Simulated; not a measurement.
GeH$_{3}$ClF$_{2}$: several calculations on one system

**1. Relaxation**

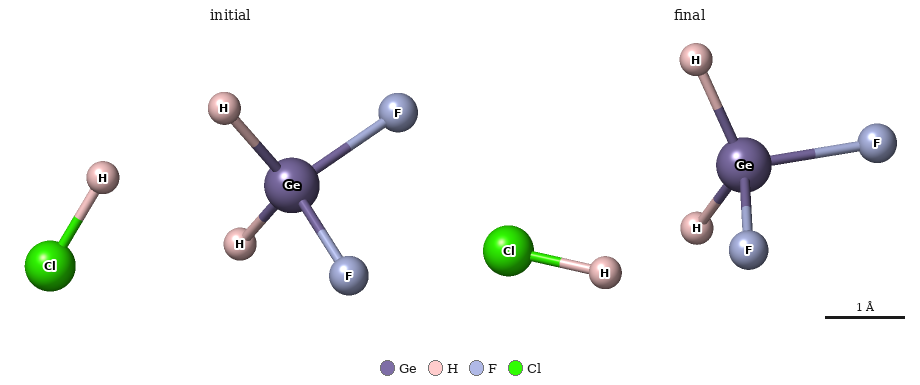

The structure of GeH$_{3}$ClF$_{2}$ before (left) and after (right) a relaxation, at one scale.

The picture is a ball-and-stick view, seen at a tilt.

The run was meant to prepare an end point of a later path (reaction) calculation, from a guessed geometry; whether the relaxed structure still is that end point isn't judged here.

Method: RKS PBE/def2-SVP. Settings: no spin polarisation; force threshold 0.03 eV/Å; at most 50 steps.

> What changed between the two?

An H atom moves most after the best rigid fit: 1.34 Å. By element the largest moves are H 1.34 Å, F 0.85 Å, Ge 0.30 Å, Cl 0.24 Å. Near-neighbour distances that change, for instance: Cl–Ge 3.419 → 3.458 Å, F–Ge 1.744 → 1.775 Å, Cl–H 1.336 → 1.311 Å, Ge–H 1.551 → 1.539 Å. Among the angles between lasting bonds that change: H–Ge–H 119.1° → 121.8°, H–Ge–F 110.0° → 107.6°. After 20 accepted moves (21 points after the start) the energy has fallen by 6.27 kcal/mol. The largest force component goes from 0.93 to 0.0097 eV/Å. The line search rejected the trial step at point 6 of the run, counted from 0.

**2. Relaxation**

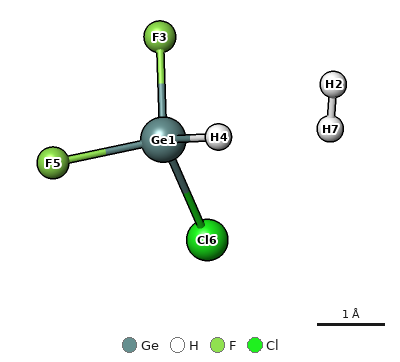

This is the input geometry for a relaxation of GeH3ClF2. A ball-and-stick model, seen at a tilt.

The run was meant to prepare an end point of a later path (reaction) calculation, from a guessed geometry; whether the relaxed structure still is that end point isn't judged here.

Method: RKS PBE/def2-SVP.

Input
```yaml
crystal:
  periodic: [false, false, false]
  atoms:
    - { symbol: Ge, position_ang: [-0.519305, -0.208641, -0.301137] }
    - { symbol: H, position_ang: [0.166329, 0.835019, 2.154264] }
    - { symbol: F, position_ang: [0.907414, -1.006591, 0.290775] }
    - { symbol: H, position_ang: [-0.317816, 1.307407, -0.412446] }
    - { symbol: F, position_ang: [-0.775942, -0.902304, -1.875566] }
    - { symbol: Cl, position_ang: [-2.236834, -0.792801, 0.936961] }
    - { symbol: H, position_ang: [-0.532645, 0.661811, 2.209149] }
basis:
  gaussian: { orbitals: def2-SVP }
hamiltonian:
  xc: pbe
relax:
  f_tol: 0.03
  max_steps: 50
```

Run as
```bash
dft run input.yaml --threads 2 --pin off --max-ram 3072MiB --backend cpu --events-out ev --progress --plain --runs-dir out
```

Q: What does the optimiser find from here?

A: The largest move after the best rigid fit is that of H7, 0.49 Å. By element the largest moves are H 0.49 Å, Cl 0.27 Å, Ge 0.20 Å, F 0.20 Å. Among the contacts that change: Ge1–Cl6 2.196 → 2.145 Å, H2–H7 0.722 → 0.769 Å. Over 4 geometry steps the energy falls by 0.150 eV. Largest force component: 1.8 eV/Å at the start, 0.0085 eV/Å at the end.

Final geometry:

```xyz
7

Ge   -0.5882   -0.3010   -0.4665
H     0.3279    1.0202    2.5655
F     0.8302   -1.0709    0.1817
H    -0.3950    1.2215   -0.5384
F    -0.7714   -0.9620   -2.0651
Cl   -2.2844   -0.9087    0.6967
H    -0.4279    0.8949    2.6282
```

The end point in the same view:

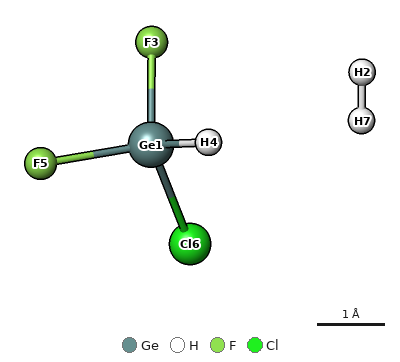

Limits of the set-up: the start holds two separate molecules, 2.6 Å apart at their closest, whose relative position is a soft coordinate and is computed without a dispersion correction.

**3. Path**

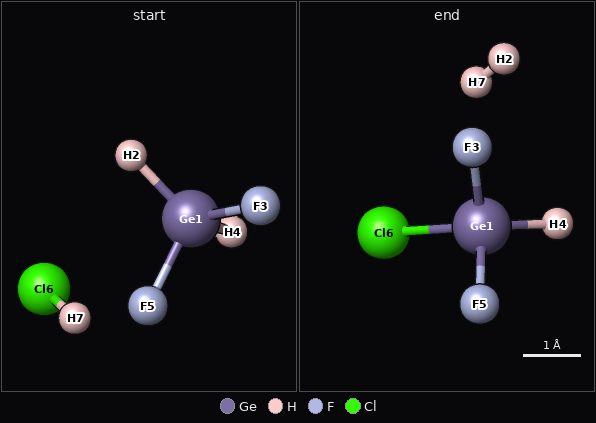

The two relaxed end points of a path for GeH3ClF2. A ball-and-stick model, seen from a free direction.

These are results of RKS PBE/def2-SVP, not measurements.

Run with 7 movable images; climbing image; force threshold 0.05 eV/Å; iteration limit 60.

Start:
```xyz
7

Ge    0.2789    0.1599    0.0317
H     0.8435    0.4854    1.4260
F     1.6050   -0.4007   -0.9585
H    -0.5115    1.1963   -0.7868
F    -0.7357   -1.2886    0.1888
Cl   -2.6427    0.3877    1.8683
H    -2.1462   -0.6462    1.2325
```

End:
```xyz
7

Ge   -0.6750   -0.4124   -0.4066
H     0.5112    1.3049    2.3176
F     0.8493   -1.0386    0.1494
H    -0.5762    1.0966   -0.6776
F    -1.0051   -1.2703   -1.8834
Cl   -2.1888   -0.9433    1.0167
H    -0.2241    1.1571    2.4858
```

Question: Predict the minimum-energy path and its barrier.

Answer: The energy climbs by 1.50 eV to image 4 and then falls by 1.82 eV, so the end point sits at −0.32 eV. Image 7 lies below both ends, at −0.33 eV, which points to an intermediate minimum that so few images don't resolve. Breaking: Cl6–H7 (1.31 → 1.69 at the top → 3.23 Å), Ge1–H2 (1.54 → 1.79 at the top → 3.43 Å). Forming: Ge1–Cl6 (3.46 → 2.50 at the top → 2.14 Å), H2–H7 (3.20 → 0.96 at the top → 0.77 Å). The band converged in 12 iterations, with a climbing image at the top. At the top, the vibrational analysis gives one imaginary mode (883i cm⁻¹), as a transition state must have.

Energies of the converged images:

```json
{"image": "0", "path (Å)": "0.00", "E (eV)": "0.000"}
{"image": "1", "path (Å)": "0.88", "E (eV)": "0.109"}
{"image": "2", "path (Å)": "1.77", "E (eV)": "0.190"}
{"image": "3", "path (Å)": "2.65", "E (eV)": "0.401"}
{"image": "4", "path (Å)": "3.54", "E (eV)": "1.503"}
{"image": "5", "path (Å)": "4.67", "E (eV)": "0.221"}
{"image": "6", "path (Å)": "5.80", "E (eV)": "-0.290"}
{"image": "7", "path (Å)": "6.93", "E (eV)": "-0.326"}
{"image": "8", "path (Å)": "8.06", "E (eV)": "-0.322"}
```

The geometry at the top of the path:

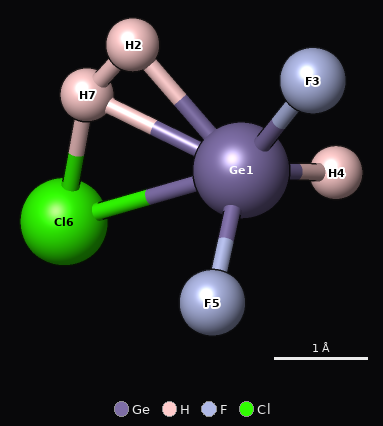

The run took 90 s on 2 threads of Intel(R) Xeon(R) Platinum 8488C (Sapphire Rapids), on a shared host, peak memory 0.16 GiB.
